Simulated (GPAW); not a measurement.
## Ballistic transport through an Al chain with a Zn atom bridging one bond, from relaxation to T(E)

Aim: the conductance of an Al chain with a Zn atom bridging one bond after relaxation, and whether geometry, basis or functional moves it most.

Calculated with GPAW 26.7.0; GPAW LCAO, PAW setups; relaxation of the junction within the symmetry of its start, lead ends held, in the first sound run; inputs show where later runs differ.

## (1) The starting structure

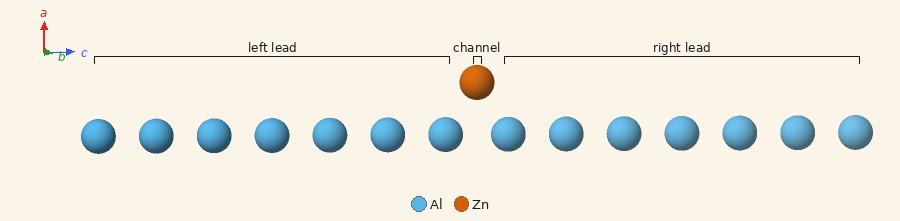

The starting structure, seen from the side, with the c axis across the page (aluminium blue, zinc orange).

The cell holds 15 atoms: 14 Al and 1 Zn. Cell: a = 9.000 Å, b = 9.000 Å, c = 33.800 Å, α = 90.0°, β = 90.0°, γ = 90.0°. Regions: left lead, 7 atoms (7 Al); channel, 1 atom (1 Zn); right lead, 7 atoms (7 Al). Vacuum lies along a and b. The structure is stacked along c, and the current runs across the ab planes.

## (2) Relaxing the atoms

Transmission follows bond lengths closely, so the atoms between the held lead ends are relaxed first, within whatever symmetry the start has.

Input file run.py:

```python
import json
from ase import Atoms
from ase.constraints import FixAtoms
from ase.optimize import BFGS
from gpaw import GPAW, FermiDirac

device = Atoms(
    ['Al', 'Al', 'Al', 'Al', 'Al', 'Al', 'Al', 'Zn', 'Al', 'Al', 'Al', 'Al', 'Al', 'Al', 'Al'],
    positions=[
        [4.50000, 4.50000, 1.20000],
        [4.50000, 4.50000, 3.60000],
        [4.50000, 4.50000, 6.00000],
        [4.50000, 4.50000, 8.40000],
        [4.50000, 4.50000, 10.80000],
        [4.50000, 4.50000, 13.20000],
        [4.50000, 4.50000, 15.60000],
        [6.63120, 4.50000, 16.90000],
        [4.50000, 4.50000, 18.20000],
        [4.50000, 4.50000, 20.60000],
        [4.50000, 4.50000, 23.00000],
        [4.50000, 4.50000, 25.40000],
        [4.50000, 4.50000, 27.80000],
        [4.50000, 4.50000, 30.20000],
        [4.50000, 4.50000, 32.60000]],
    cell=[[9.0, 0.0, 0.0], [0.0, 9.0, 0.0], [0.0, 0.0, 33.8]],
    pbc=True)

device.set_constraint(FixAtoms([0, 1, 2, 3, 4, 5, 9, 10, 11, 12, 13, 14]))
device.calc = GPAW(mode='lcao', basis='dzp', xc='PBE', h=0.18,
                   kpts={'size': (1, 1, 3), 'gamma': True},
                   symmetry={'tolerance': 1e-3, 'extra_ids': [1, 1, 1, 1, 1, 1, 0, 0, 0, 1, 1, 1, 1, 1, 1]},
                   occupations=FermiDirac(0.1), maxiter=250,
                   mixer=dict(beta=0.1, nmaxold=8, weight=100.0),
                   convergence=dict(density=0.0001), txt='relax.txt')
path = []
opt = BFGS(device, maxstep=0.15)
opt.attach(lambda: path.append((device.get_potential_energy(), device.positions.tolist(), device.get_forces().tolist())))
relaxed = bool(opt.run(fmax=0.05, steps=50))
json.dump(dict(relaxed=relaxed, path=path, positions=device.positions.tolist(), moments=device.get_magnetic_moments().tolist(),
               forces=device.get_forces(apply_constraint=False).tolist()), open('result.json', 'w'))
```

Started as:

```
OMP_NUM_THREADS=1 OPENBLAS_NUM_THREADS=1 python run.py
```

Output:

```text
Step          Energy          fmax
BFGS:    0      -24.895735        1.122261
BFGS:    1      -24.928744        0.867822
BFGS:    2      -24.978709        0.275103
BFGS:    3      -24.981250        0.241413
BFGS:    4      -24.986937        0.124728
BFGS:    5      -24.989257        0.084874
BFGS:    6      -24.989860        0.042932
```

Elapsed: 4.6 min, on 1 thread of Arm Neoverse V2, shared host; peak memory 1.6 GiB.

The steps of the relaxation:

```csv
step,energy less that of the first step (eV),largest force (eV/Å)
1,0.0000,1.1223
2,-0.0331,0.8678
3,-0.0830,0.2751
4,-0.0855,0.2414
5,-0.0910,0.1247
6,-0.0930,0.0849
7,-0.0934,0.0429
```

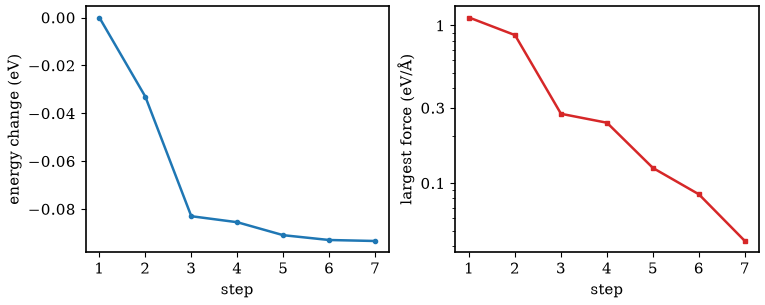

Energy and largest force along the relaxation.

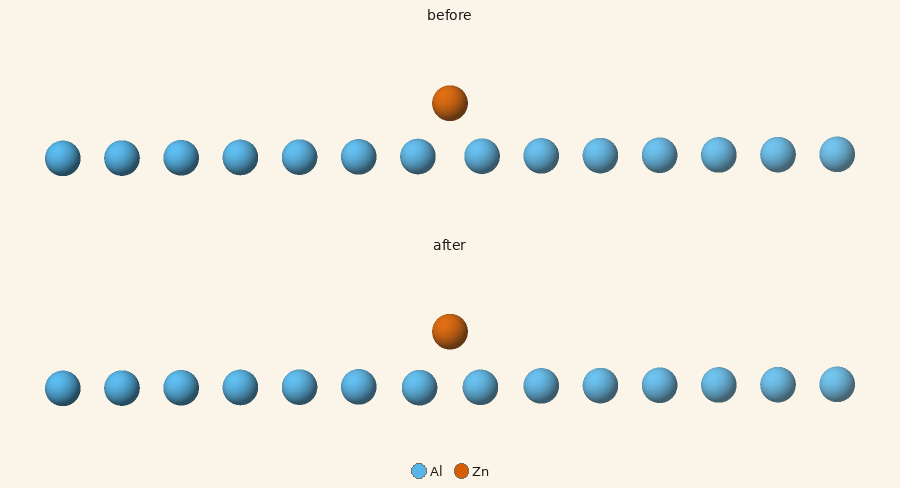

Before and after, at one scale.

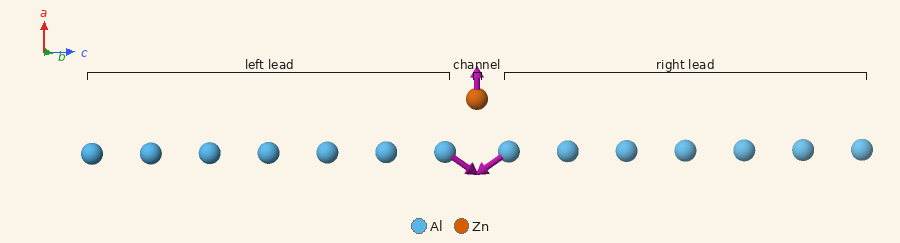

Displacements in the relaxation, exaggerated; the longest in the cell stands for 0.08 Å.

The atoms that moved most (Å):

```csv
atom,dx,dy,dz,length
Al9,-0.046,0.000,-0.066,0.080
Al7,-0.046,0.000,0.066,0.080
Zn8,0.061,0.000,0.000,0.061
```

The relaxation lowered the energy of the cell by 0.0934 eV (energies extrapolated to zero smearing; the optimiser's log prints free energies). The largest force left on a free atom is 0.043 eV/Å.

## (3) Double-zeta polarised basis

The script solves lead and junction separately, takes H and S in the orbital basis, and joins semi-infinite leads through their self-energies; the dzp basis is the working standard.

This step: GPAW LCAO, PAW setups; Landauer transmission from Green's functions with principal layers (ASE), zero bias (GPAW 26.7.0).

Input file run.py:

```python
import json
import numpy as np
from ase import Atoms
from ase.transport.calculators import TransportCalculator
from gpaw import GPAW, FermiDirac
from gpaw.lcao.tools import get_lcao_hamiltonian
from scipy.linalg import eigh

# The junction with lead layers at both ends, along the third cell vector
device = Atoms(
    ['Al', 'Al', 'Al', 'Al', 'Al', 'Al', 'Al', 'Zn', 'Al', 'Al', 'Al', 'Al', 'Al', 'Al', 'Al'],
    positions=[
        [4.50000, 4.50000, 1.20000],
        [4.50000, 4.50000, 3.60000],
        [4.50000, 4.50000, 6.00000],
        [4.50000, 4.50000, 8.40000],
        [4.50000, 4.50000, 10.80000],
        [4.50000, 4.50000, 13.20000],
        [4.45436, 4.50000, 15.66604],
        [6.69237, 4.50000, 16.90000],
        [4.45436, 4.50000, 18.13396],
        [4.50000, 4.50000, 20.60000],
        [4.50000, 4.50000, 23.00000],
        [4.50000, 4.50000, 25.40000],
        [4.50000, 4.50000, 27.80000],
        [4.50000, 4.50000, 30.20000],
        [4.50000, 4.50000, 32.60000]],
    cell=[[9.0, 0.0, 0.0], [0.0, 9.0, 0.0], [0.0, 0.0, 33.8]],
    pbc=True)

# One principal layer of the lead: the first 4 atoms of the device
lead = Atoms(
    ['Al', 'Al', 'Al', 'Al'],
    positions=[
        [4.50000, 4.50000, 1.20000],
        [4.50000, 4.50000, 3.60000],
        [4.50000, 4.50000, 6.00000],
        [4.50000, 4.50000, 8.40000]],
    cell=[[9.0, 0.0, 0.0], [0.0, 9.0, 0.0], [0.0, 0.0, 9.6]],
    pbc=True)

settings = dict(mode='lcao', basis='dzp', xc='PBE', h=0.2,
                occupations=FermiDirac(0.1), maxiter=250,
                mixer=dict(beta=0.1, nmaxold=8, weight=100.0),
                convergence=dict(density=0.0001))
energies = np.arange(-2, 2 + 1e-9, 0.025)
eta = 0.0001
n1, n2 = 1, 1
# k and -k transmit alike, so half of the mesh across the current serves
mesh = [(i, j) for i in range(n1) for j in range(n2) if (i, j) <= (-i % n1, -j % n2)]
weights = np.array([1 if (i, j) == (-i % n1, -j % n2) else 2 for i, j in mesh]) / (n1 * n2)

# [... helper functions left out ...]
fermi_lead = ground_state(lead, (1, 1, 12), 'lead.txt')
fermi_device = ground_state(device, (1, 1, 3), 'device.txt')
# [... loop over the mesh left out, but for ...]
        # Shift the lead onto the potential of the device's first layer
        shift = ((H[:, 0, 0] - H0[:, 0, 0]) / S0[0, 0]).real.mean()
# [...]
kT = 8.617333e-5 * 300
bias = [0.1, 0.2, 0.5, 1.0, 1.5, 2.0]
# [... integrals and printing left out ...]
```

Output:

```text
basis functions: device 203, principal layer 52
Fermi level: lead -3.1259 eV, device -3.0192 eV; lead shifted by -0.0011 eV
largest coupling past the next layer 1.42e-15 eV, largest misfit of the first layer 0.010 eV
  E-E_F (eV)   T (one spin)  channels
    -2.000    8.4461e-01    1.0000
    -1.975    8.6030e-01    1.0000
    -1.950    8.7454e-01    1.0000
    -1.925    8.8751e-01    1.0000
    -1.900    8.9936e-01    1.0000
    -1.875    9.1021e-01    1.0000
    -1.850    9.2017e-01    1.0000
    -1.825    9.2934e-01    1.0000
    -1.800    9.3780e-01    1.0000
    -1.775    9.4562e-01    1.0000
    -1.750    9.5286e-01    1.0000
    -1.725    9.5955e-01    1.0000
    -1.700    9.6576e-01    1.0000
    -1.675    9.7148e-01    1.0000
    -1.650    9.7675e-01    1.0000
    -1.625    9.8157e-01    1.0000
[...]
1.825    2.5081e+00    3.0000
     1.850    2.5104e+00    3.0000
     1.875    2.5125e+00    3.0000
     1.900    2.5143e+00    3.0000
     1.925    2.5157e+00    3.0000
     1.950    2.5170e+00    3.0000
     1.975    2.5179e+00    3.0000
     2.000    2.5186e+00    3.0000
conductance at 300 K: 1.637 G0 a cell; thermopower -1.286 uV/K
current from the zero-bias T(E) at 0.1 V: 12.67 uA
current from the zero-bias T(E) at 0.2 V: 25.255 uA
current from the zero-bias T(E) at 0.5 V: 61.499 uA
current from the zero-bias T(E) at 1.0 V: 103.41 uA
current from the zero-bias T(E) at 1.5 V: 136.55 uA
current from the zero-bias T(E) at 2.0 V: 171.66 uA
```

Run time: 52 s. Hardware: 1 thread; peak memory 1.1 GiB.

This step gave:

* conductance: 1.637 G₀
* largest coupling past the next principal layer: 1.42e-15 eV
* largest misfit of the first principal layer: 0.01008 eV
* shift that aligns the lead: -0.001054 eV
* basis functions of the junction: 203
* basis functions of a principal layer: 52
* transmission at the Fermi level (one spin): 1.642
* open channels of the lead at the Fermi level (one spin): 2

One spin. Transmission, zone mean against energy, zero at the Fermi level:

```csv
energy (eV),"transmission, zone mean"
-2.0000,0.845
-1.7500,0.953
-1.5000,0.998
-1.2500,5.9e-8
-1.0000,1.6e-10
-0.7500,4.5e-11
-0.5000,6.6e-9
-0.2500,1.35
0.0000,1.64
0.2500,1.63
0.5000,1.59
0.7500,1.88
1.0000,1.95
1.2500,2.32
1.5000,2.44
1.7500,2.50
2.0000,2.52
```

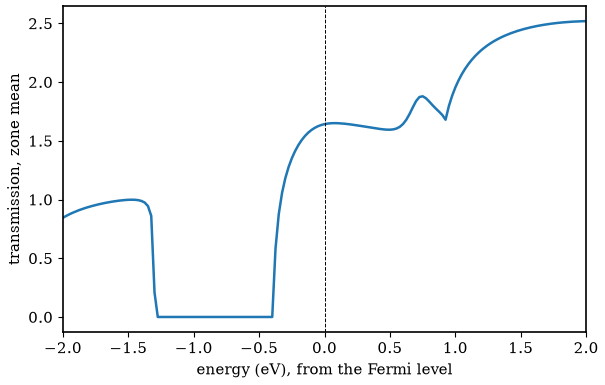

Transmission, zone mean against energy.

Crossings of the lead's bands, unfolded to its shortest repeat. Table of open channels, zone mean by energy, zero at the Fermi level:

```csv
energy (eV),"open channels, zone mean"
-2.000,1
-1.800,1
-1.600,1
-1.400,1
-1.200,0
-1.000,0
-0.800,0
-0.600,0
-0.400,0
-0.200,2
0.000,2
0.200,2
0.400,2
0.600,2
0.800,2
1.000,3
1.200,3
1.400,3
1.600,3
1.800,3
2.000,3
```

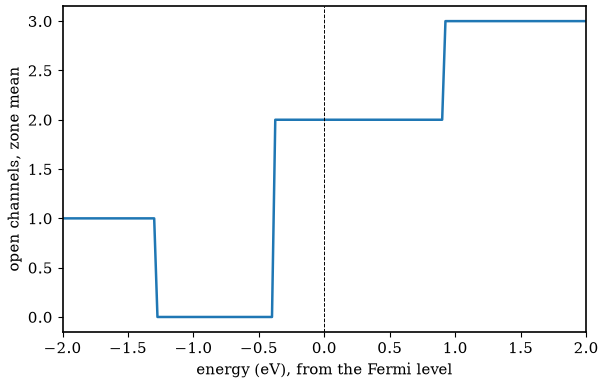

Open channels, zone mean, plotted against energy.

Not self-consistent under bias; the bias window is split evenly. Table of current through one cell, from the zero-bias transmission by bias:

```csv
bias (V),"current through one cell, from the zero-bias transmission (μA)"
0.100,12.7
0.200,25.3
0.500,61.5
1.000,103
1.500,137
2.000,172
```

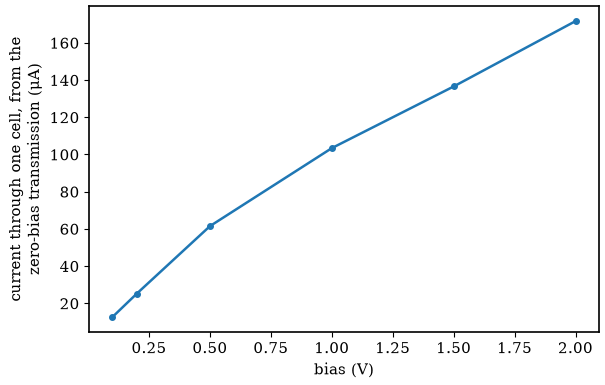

Current through one cell, from the zero-bias transmission, plotted against bias.

The transmission of the three most open eigenchannels by energy, zero at the Fermi level:

```csv
energy (eV),channel 1,channel 2,channel 3
-2.0000,0.845,3.4e-11,0
-1.7500,0.953,3.3e-11,0
-1.5000,0.998,3.1e-11,0
-1.2500,5.8e-8,3.0e-11,0
-1.0000,1.3e-10,3.0e-11,0
-0.7500,2.9e-11,1.5e-11,0
-0.5000,6.5e-9,2.8e-11,7.2e-12
-0.2500,0.722,0.629,2.8e-11
0.0000,0.884,0.757,2.8e-11
0.2500,0.898,0.733,2.8e-11
0.5000,0.886,0.709,3.3e-11
0.7500,0.995,0.884,2.0e-9
1.0000,0.892,0.873,0.190
1.2500,0.965,0.904,0.447
1.5000,0.984,0.917,0.543
1.7500,0.991,0.928,0.581
2.0000,0.994,0.935,0.590
```

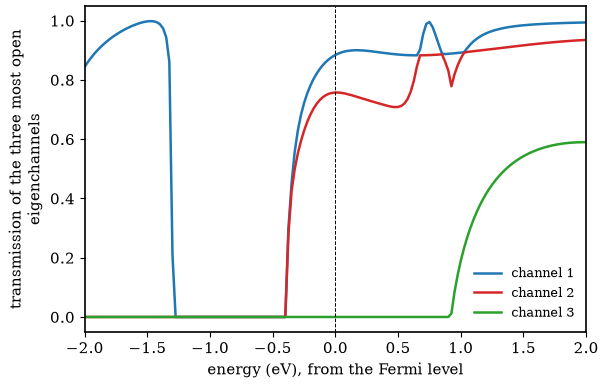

Transmission of the three most open eigenchannels against energy.

Couplings past the next layer reach 1.4e-15 eV, small enough to drop; the matrix elements of the cell's first layer differ from the bulk lead's by up to 0.010 eV. That layer keeps its own values in the calculation, and only beyond it is the lead taken as perfect. The Fermi levels of lead and junction count from different zeros of potential, one for each periodic cell; with both set to zero, the small remaining shift is what aligns them. By hand: G = 1.637 × 77.48 μS = 127 μS, a resistance of 7.88 kΩ; at 0.1 V a linear junction would pass 12.7 μA, and the integral over the bias window gives 12.7 μA.

## (4) GPAW, szp: basis = "szp(dzp)"

The second zeta is dropped, the polarisation orbitals stay.

run.py, as its differences from that of step 3:

```diff
@@ -41,3 +41,3 @@
 
-settings = dict(mode='lcao', basis='dzp', xc='PBE', h=0.2,
+settings = dict(mode='lcao', basis='szp(dzp)', xc='PBE', h=0.2,
                 occupations=FermiDirac(0.1), maxiter=250,
```

Output:

```text
basis functions: device 138, principal layer 36
Fermi level: lead -3.5823 eV, device -3.4518 eV; lead shifted by -0.0012 eV
largest coupling past the next layer 1.49e-15 eV, largest misfit of the first layer 0.008 eV
  E-E_F (eV)   T (one spin)  channels
    -2.000    8.5754e-01    1.0000
    -1.975    8.7154e-01    1.0000
    -1.950    8.8428e-01    1.0000
    -1.925    8.9591e-01    1.0000
    -1.900    9.0655e-01    1.0000
    -1.875    9.1631e-01    1.0000
    -1.850    9.2530e-01    1.0000
    -1.825    9.3359e-01    1.0000
    -1.800    9.4127e-01    1.0000
    -1.775    9.4838e-01    1.0000
    -1.750    9.5500e-01    1.0000
    -1.725    9.6115e-01    1.0000
    -1.700    9.6688e-01    1.0000
    -1.675    9.7222e-01    1.0000
    -1.650    9.7718e-01    1.0000
    -1.625    9.8177e-01    1.0000
[...]
1.825    2.4880e+00    3.0000
     1.850    2.4899e+00    3.0000
     1.875    2.4915e+00    3.0000
     1.900    2.4928e+00    3.0000
     1.925    2.4939e+00    3.0000
     1.950    2.4948e+00    3.0000
     1.975    2.4954e+00    3.0000
     2.000    2.4959e+00    3.0000
conductance at 300 K: 1.7193 G0 a cell; thermopower -1.673 uV/K
current from the zero-bias T(E) at 0.1 V: 13.311 uA
current from the zero-bias T(E) at 0.2 V: 26.563 uA
current from the zero-bias T(E) at 0.5 V: 65.102 uA
current from the zero-bias T(E) at 1.0 V: 109.87 uA
current from the zero-bias T(E) at 1.5 V: 134.76 uA
current from the zero-bias T(E) at 2.0 V: 164.96 uA
```

The job ended after 38 s (1 thread; peak memory 1.1 GiB).

Numbers from this step:

| Item | Value |
| --- | --- |
| conductance | 1.719 G₀ |
| thermopower | -1.673 μV/K |
| largest coupling past the next principal layer | 1.49e-15 eV |
| largest misfit of the first principal layer | 0.008335 eV |
| shift that aligns the lead | -0.001194 eV |
| basis functions of the junction | 138 |
| basis functions of a principal layer | 36 |
| transmission at the Fermi level (one spin) | 1.723 |

One spin. Table of transmission, zone mean by energy, zero at the Fermi level:

```csv
energy (eV),"transmission, zone mean"
-2.000,0.858
-1.800,0.941
-1.600,0.986
-1.475,0.998
-1.400,0.892
-1.200,7.9e-10
-1.000,5.3e-11
-0.800,1.3e-11
-0.600,6.1e-12
-0.400,1.3e-8
-0.200,1.54
0.000,1.72
0.200,1.77
0.400,1.87
0.450,1.89
0.600,1.26
0.800,1.28
1.000,1.97
1.200,2.27
1.400,2.40
1.600,2.46
1.800,2.49
2.000,2.50
```

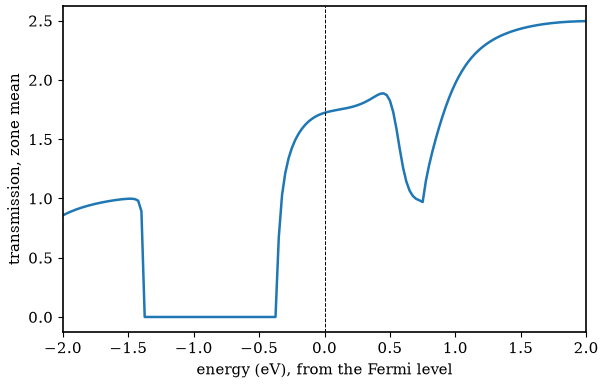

Transmission, zone mean, plotted against energy.

Crossings of the lead's bands, unfolded to its shortest repeat. Table of open channels, zone mean by energy, zero at the Fermi level:

```csv
energy (eV),"open channels, zone mean"
-2.000,1
-1.800,1
-1.600,1
-1.400,1
-1.200,0
-1.000,0
-0.800,0
-0.600,0
-0.400,0
-0.200,2
0.000,2
0.200,2
0.400,2
0.600,2
0.800,3
1.000,3
1.200,3
1.400,3
1.600,3
1.800,3
2.000,3
```

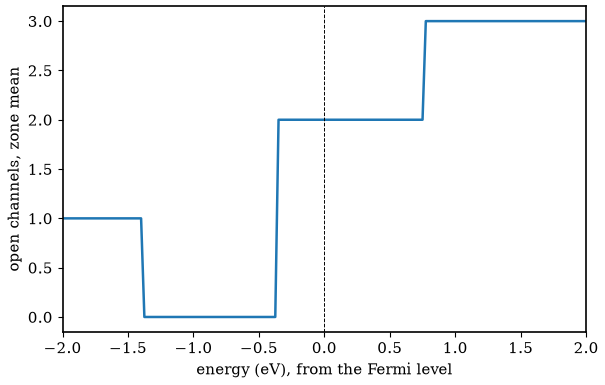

Open channels, zone mean against energy.

Not self-consistent under bias; the bias window is split evenly. Current through one cell, from the zero-bias transmission against bias:

```csv
bias (V),"current through one cell, from the zero-bias transmission (μA)"
0.100,13.3
0.200,26.6
0.500,65.1
1.000,110
1.500,135
2.000,165
```

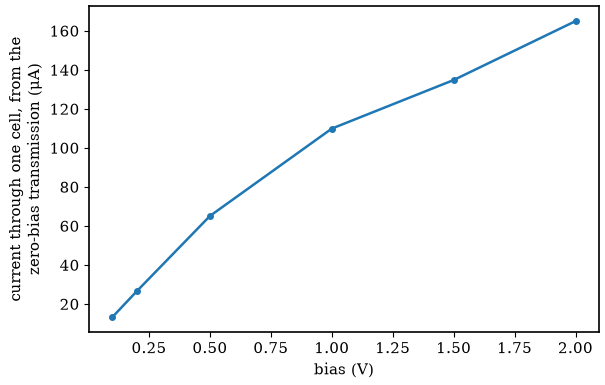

Current through one cell, from the zero-bias transmission, plotted against bias.

The transmission of the three most open eigenchannels by energy, zero at the Fermi level:

```csv
energy (eV),channel 1,channel 2,channel 3
-2.0000,0.858,0,0
-1.7500,0.955,0,0
-1.5000,0.998,0,0
-1.2500,2.4e-9,0,0
-1.0000,5.3e-11,0,0
-0.7500,9.9e-12,0,0
-0.5000,5.5e-12,4.8e-12,0
-0.2500,0.720,0.706,4.9e-12
0.0000,0.888,0.835,1.0e-11
0.2500,0.900,0.886,5.3e-11
0.5000,0.936,0.888,1.1e-9
0.7500,0.889,0.0808,4.1e-8
1.0000,0.900,0.808,0.264
1.2500,0.946,0.913,0.453
1.5000,0.978,0.927,0.527
1.7500,0.989,0.938,0.553
2.0000,0.994,0.946,0.556
```

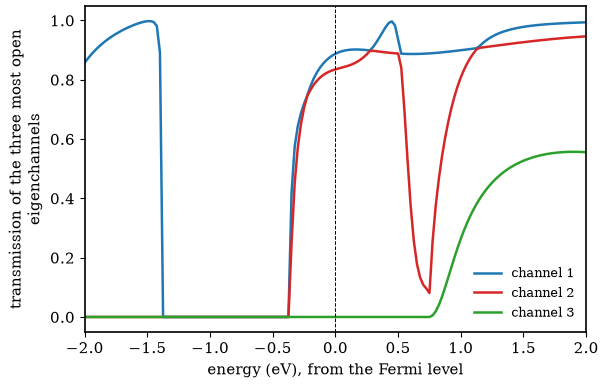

Transmission of the three most open eigenchannels, plotted against energy.

The conductance, 1.72 G₀, lies 5.0 % above that of the dzp run.

(Part 1 of 2 ends here.)

[Logs are printed without paths, hosts, clocks, repeated set-up lines and the standing remarks that a program may print on its own settings, such as how far it seeks lower states.]

[Hosts, paths, dates, database ids (printed as entryN), source tags and the programs' standing remarks are cut or masked in the printed files.]
